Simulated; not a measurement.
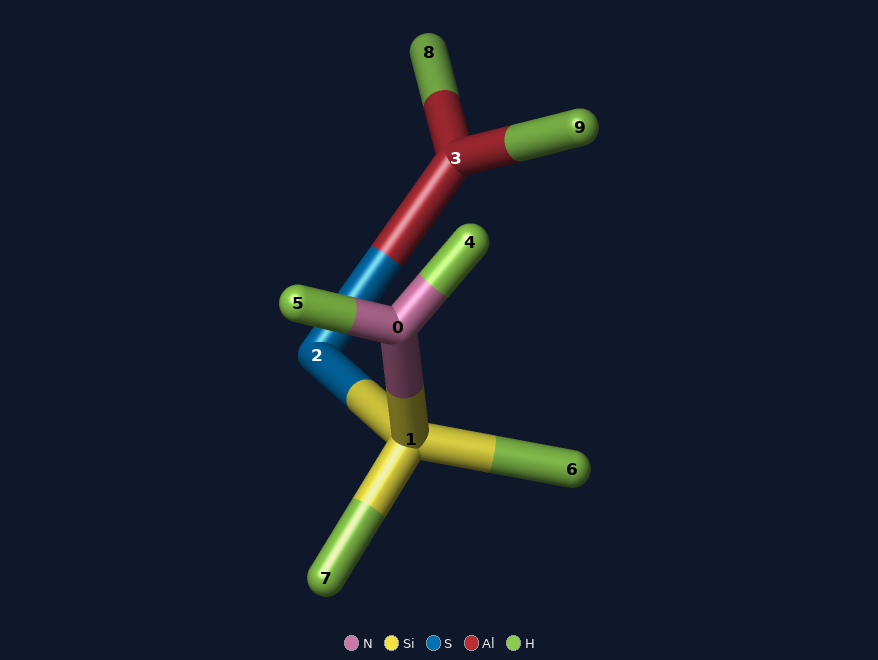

Starting geometry of the run. Atoms are numbered from 0, in the order of the input.

The calculation was set up as follows.

```yaml
crystal:
  periodic: [false, false, false]
  atoms:
    - {symbol: N, position_ang: [-0.698564, 1.559711, 0.334324]}
    - {symbol: Si, position_ang: [-1.224706, 0.031357, -0.221994]}
    - {symbol: S, position_ang: [0.120342, -1.070363, -1.501429]}
    - {symbol: Al, position_ang: [1.767768, -1.272995, -0.100992]}
    - {symbol: H, position_ang: [-0.061199, 1.614635, 1.112654]}
    - {symbol: H, position_ang: [-0.561183, 2.322888, -0.308573]}
    - {symbol: H, position_ang: [-1.513999, -0.784282, 0.980933]}
    - {symbol: H, position_ang: [-2.429965, 0.223077, -1.062007]}
    - {symbol: H, position_ang: [3.074442, -2.017309, -0.582378]}
    - {symbol: H, position_ang: [1.610264, -0.658118, 1.352462]}
basis:
  gaussian: {orbitals: def2-SVP}
hamiltonian: {xc: {name: revPBE}, dispersion: d3bj}
md: {timestep: 2 fs, n_steps: 50, ensemble: nvt_langevin, temperature: 1000, initial_velocities: maxwell_boltzmann, friction: 0.01, seed: 311}
```

Command:

```sh
dft run in.yaml --threads 2 --pin off --events-out ev --progress --plain --max-ram 4352MiB
```

Output (its end):

```
mean field -26884.16954439 eV, -987.9750080118 hartree, gradient 1.1e-5 eV, S^2 0.000000; 1 other end points of the search recorded, 0 dependent functions left out
the calculation of the forces begins
reference -26884.16960141 eV, -987.9750101070 hartree; 28, 28 occupied and 70, 70 virtual orbitals, 1114 factors
md step    50: t =   100.00 fs  T =   760.3 K  F+E_penalty+E_count = -26884.71563064 eV  E_kin = 0.982826 eV  (29 SCF iters, 5 dispersion substeps)
Total energy: -26884.71568766 eV, -987.9950784066 hartree
Atom 0 at     0.122767     1.555805     0.912821 Å, force     1.187223     0.625160     2.839606 eV/Å
Atom 1 at    -0.938685     0.401220     0.147767 Å, force    -0.783632     1.410840    -1.270758 eV/Å
Atom 2 at     0.044759    -1.031424    -1.145387 Å, force    -1.025211     0.260503    -0.315820 eV/Å
Atom 3 at     2.046295    -1.433287    -0.418972 Å, force    -0.215160    -0.762370     1.636493 eV/Å
Atom 4 at     0.404087     1.482113     1.988421 Å, force    -0.824781    -0.190604    -2.768275 eV/Å
Atom 5 at    -0.133788     2.546682     0.789449 Å, force     0.155769    -0.225218    -0.256380 eV/Å
Atom 6 at    -1.738167    -0.166180     1.230186 Å, force    -0.529516    -0.753917     0.350781 eV/Å
Atom 7 at    -1.900968     1.314091    -0.846190 Å, force     1.040230    -1.128678     1.034204 eV/Å
Atom 8 at     3.081480    -0.942330    -1.463693 Å, force     0.735073    -0.015935    -0.186884 eV/Å
Atom 9 at     2.126482    -2.353239     1.046289 Å, force     0.260006     0.780218    -1.062965 eV/Å
Dipole moment:     0.145683     0.300206     0.410720 e Å
```

Self-consistency was reached.

Cost: the run behind this (10 atoms in its input) took 90 s of wall time on 2 threads of Arm Neoverse V1. The host was shared, and the program was a development build.
